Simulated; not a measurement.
# Short-range order in 96SiO₂–4B₂O₃ (mol %) glass

A 96SiO₂–4B₂O₃ (mol %) glass at 2.24 g/cm³. The cell comes from a melt at 4000 K, run with Guillot and Sator's pair potential (2007) with the boron terms of Wang and co-workers (2018) and cooled to 300 K at 100 K/ps. After that cell and atoms were relaxed with PBE, which took the density from 2.18 to 2.24 g/cm³. g(r) compares the number of pairs at each distance with that of a uniform spread of atoms, here smoothed by 0.05 Å. Other pairs aren't drawn.

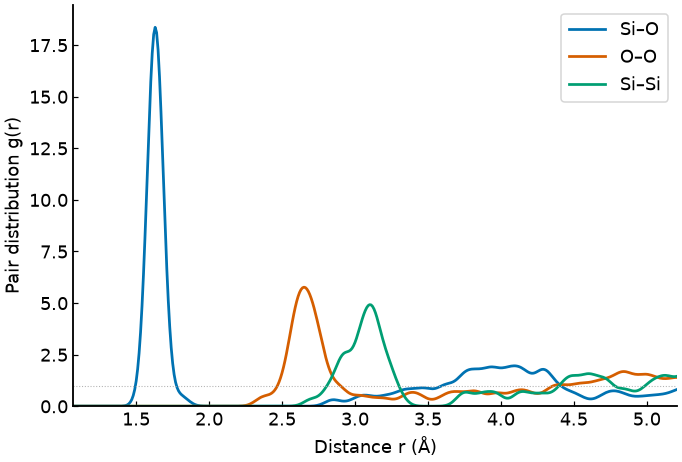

The Si–O bonds average 1.64 Å, with a spread of 0.04 Å, and no Si–O pair lies between 1.83 and 2.83 Å, so neighbours can be counted without a choice of cutoff: every Si atom has four. Beyond 5.2 Å, half the width of the box, the cell's own copies would show.

Unless a measurement is named, the values are calculated.

Measured cost: 2.4 min on 4 threads of Arm Neoverse V1, shared host (cell relaxation, PBE, Si27B2O57, 86 atoms, k-mesh 1×1×1, cutoff 420 eV).
